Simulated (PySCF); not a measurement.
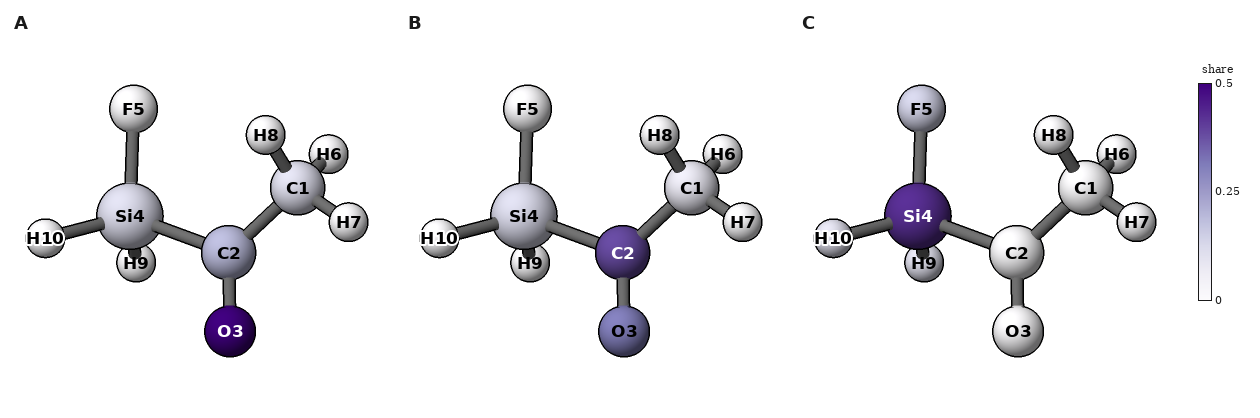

Each panel colours the atoms by their Löwdin share in one orbital (up to four of the largest shares; other atoms are shown as zero). Computed geometry: PBE0-D3(BJ)/def2-SVP optimisation. No frequency run is at hand to confirm it as a minimum. Computed with CAM-B3LYP/def2-SVPD in benzene (IEF-PCM) (PySCF 2.14.0).

Question: The panels show the HOMO, LUMO, LUMO+1, in some order. Which is which?

Answer: A: HOMO, −8.70 eV; O3 0.50, C2 0.19, Si4 0.12, C1 0.11
B: LUMO, −0.29 eV; C2 0.38, O3 0.31, Si4 0.12, C1 0.08
C: LUMO+1, 0.82 eV; Si4 0.42, F5 0.14, H9 0.10, H10 0.10

The TDDFT CAM-B3LYP/def2-SVPD run behind this (10 atoms in its input) took 43 s of wall time on one thread of Intel Xeon at 2.5 GHz, with a peak memory of 0.74 GiB. The host was shared, so the time is rough.
